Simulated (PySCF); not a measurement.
# Excited-state calculation, with input and output: C₄H₃N

C₄H₃N (1-Isocyanoprop-2-yne), SMILES [C-]#[N+]CC#C, computed with TDDFT CAM-B3LYP/def2-SVPD, vertical, gas phase, core orbitals frozen in the response (PySCF 2.14.0).

The geometry comes from this level: PBE0-D3(BJ)/def2-SVP.

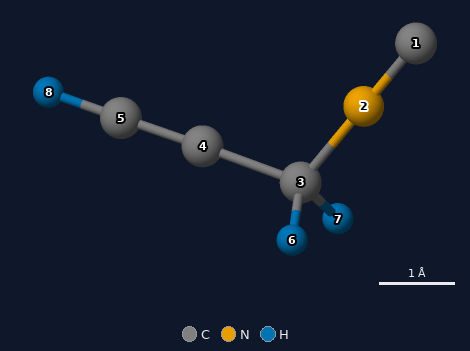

Fig. 1: The structure as given in the input (ball-and-stick view, seen at a tilt; atoms are numbered from 1 in the order of the input). Bond lengths as drawn: C–C 1.21 to 1.46 Å, C–H 1.07 to 1.10 Å and C–N 1.17 to 1.42 Å.

Input file
```
{"job": {"kind": "uv", "xc": "CAM-B3LYP", "basis": "def2-SVPD", "dynamic": true, "nstates": 6, "ntriplets": 0}, "charge": 0, "multiplicity": 1}
C      2.653637    -0.223383     0.404642
N      1.516531    -0.460588     0.242548
C      0.145134    -0.750258     0.046570
C     -0.684705     0.443880    -0.094762
C     -1.390562     1.417062    -0.216565
H     -0.213014    -1.353310     0.898183
H      0.043024    -1.381573    -0.852455
H     -2.011392     2.288104    -0.322730
```

The first line tells a small driver script what to run in PySCF; the rest is the geometry in Å.

Launched with:
```bash
OMP_NUM_THREADS=1 python <driver script> task.json out
```

What the program printed
```
coarse grid: 7272 points
cycle   1  E = -208.5178764364  dE =  6.529e-01  |g| = 3.300e-01  |ddm| = 6.757e+00
cycle   2  E = -208.5218615101  dE = -3.985e-03  |g| = 3.300e-01  |ddm| = 1.606e+00
cycle   3  E = -208.5451357426  dE = -2.327e-02  |g| = 1.137e-01  |ddm| = 5.284e-01
cycle   4  E = -208.5478777510  dE = -2.742e-03  |g| = 3.535e-02  |ddm| = 1.421e-01
cycle   5  E = -208.5481596755  dE = -2.819e-04  |g| = 3.370e-03  |ddm| = 9.183e-02
cycle   6  E = -208.5481625408  dE = -2.865e-06  |g| = 1.739e-03  |ddm| = 1.754e-02
final grid: 71944 points
cycle   7  E = -208.5902020716  dE = -1.570e-05  |g| = 2.858e-03  |ddm| = 5.255e-02
cycle   8  E = -208.5902001255  dE =  1.946e-06  |g| = 4.177e-03  |ddm| = 7.969e-03
cycle   9  E = -208.5902038090  dE = -3.684e-06  |g| = 2.919e-04  |ddm| = 4.286e-03
cycle  10  E = -208.5902038254  dE = -1.639e-08  |g| = 1.251e-04  |ddm| = 5.522e-04
cycle  11  E = -208.5902038278  dE = -2.348e-09  |g| = 7.938e-05  |ddm| = 2.177e-04
cycle  12  E = -208.5902038293  dE = -1.501e-09  |g| = 6.323e-06  |ddm| = 1.081e-04
cycle  13  E = -208.5902038293  dE = -1.296e-11  |g| = 2.642e-06  |ddm| = 1.488e-05
```

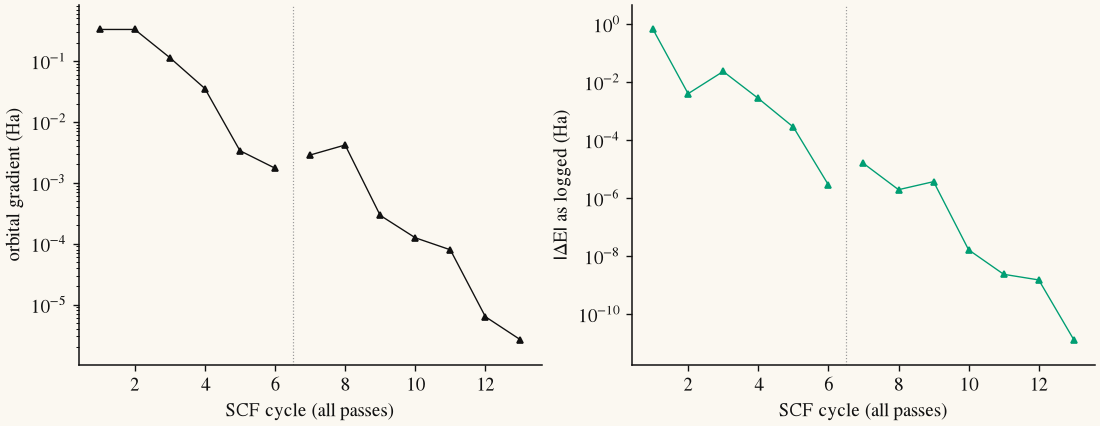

Fig. 2: Convergence of the self-consistent field: orbital gradient and size of the energy change against the SCF cycle. The dotted line marks the change from a coarse to the final integration grid. The first 6 cycles use a coarse grid, the final grid takes over at cycle 7, and the field converges after 13 cycles in all.

```
converged SCF energy = -208.5902038293

Static polarisability (au): isotropic 49.611, principal 36.202 45.389 67.241

Singlet excitations
state   eV       nm        f      main configurations
  1   6.3791    194.4   0.00023   H->L+1 0.42, H->L 0.31, H->L+4 0.14
  2   6.7900    182.6   0.00239   H->L+2 0.29, H-1->L+1 0.20, H->L+3 0.16
  3   6.9297    178.9   0.00014   H-1->L+2 0.49, H-1->L+3 0.25, H-2->L+2 0.09
  4   7.7459    160.1   0.01651   H->L 0.57, H->L+1 0.31
  5   7.9491    156.0   0.00574   H-3->L+5 0.18, H-3->L 0.15, H->L+1 0.11
  6   7.9900    155.2   0.03723   H-1->L 0.54, H-2->L+1 0.13
```

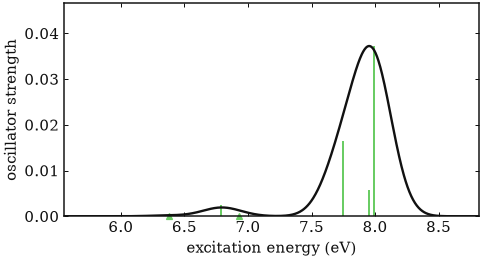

Fig. 3: Computed excitations as sticks (degenerate states added up, dark ones marked on the axis), with a Gaussian envelope of 0.35 eV full width at half maximum, scaled to the tallest. Of the 6 states the lowest lies at 6.38 eV (f = 0.000); the strongest line is at 7.99 eV, or 155 nm (f = 0.037).

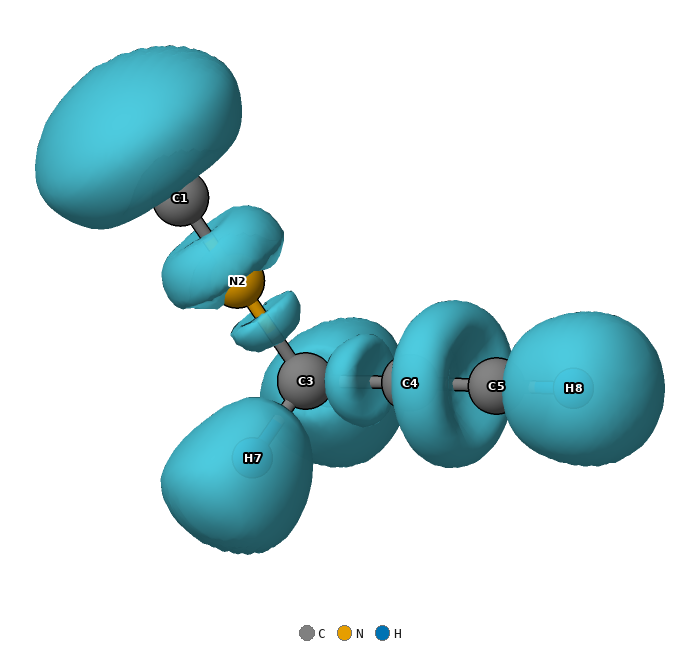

Fig. 4: Isosurface of the electron localisation function at 0.8 (cyan), seen at an oblique angle. Only the valence region is drawn (cores and ρ < 0.01 e/Å³ removed). Along the contacts the grid gives the following. C–N (1.17 Å): the ELF peaks at about 0.90 between the atoms; a multiple bond by its length, whose ELF region spreads away from the axis. C–C (1.21 Å): the ELF peaks at about 0.85 between the atoms (a double or triple bond).

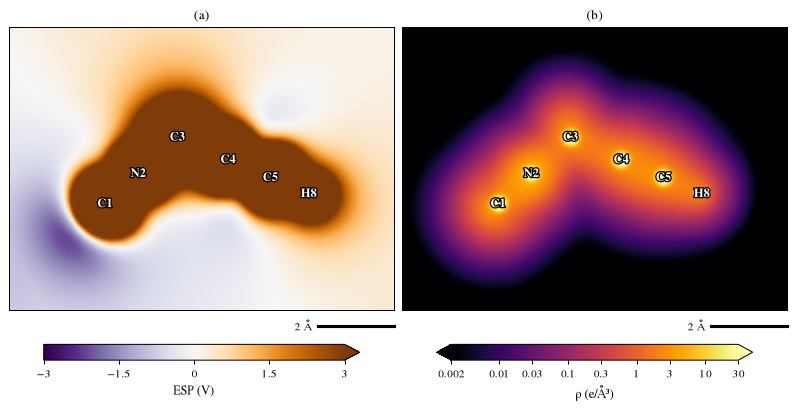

Fig. 5: (a) electrostatic potential; (b) electron density on the plane of atoms N2, C3 and C4. C–H (1.07 Å): ρ at the midpoint is about 2 e/Å³.

Summary

- outcome: converged
- total energy: −208.590204 hartree
- HOMO: −9.85 eV
- LUMO: 0.89 eV
- dipole moment: 3.61 D
- mean polarisability: 49.61 a.u.
- lowest excitation: 6.38 eV
- hardware: 1 CPU thread, shared host
- wall time: 13 s
- peak memory: 0.57 GiB

Hardware: one thread of Intel Xeon Platinum 8259CL. The machine was shared with other jobs.
